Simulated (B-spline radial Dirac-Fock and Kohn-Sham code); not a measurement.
The ion Am³⁺ ([Rn] 5f5 7s1), which is not the ground configuration. The calculation used Thomson × f² and Klein–Nishina × S on Dirac–Fock densities, without anomalous dispersion (a B-spline radial atomic code).

Before looking at the plot, say what to expect. Its caption: Coherent and incoherent photon scattering cross sections against photon energy, computed at the marked points and joined by straight lines.

Coherent scattering falls from 3720 b at 5.00 keV to 1.62 b at 1.00 MeV. Incoherent scattering is largest at 100 keV among the points computed (37.2 b), and it overtakes the coherent part between 100 keV and 200 keV.

The computed plot:

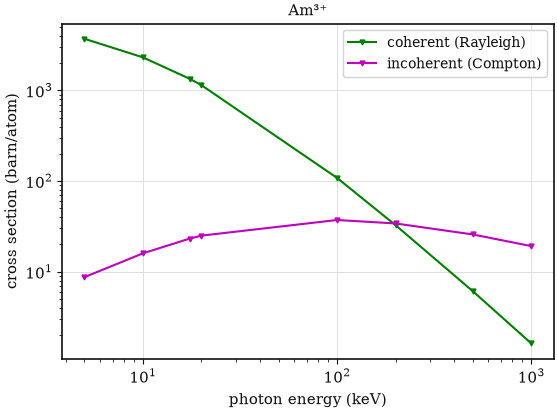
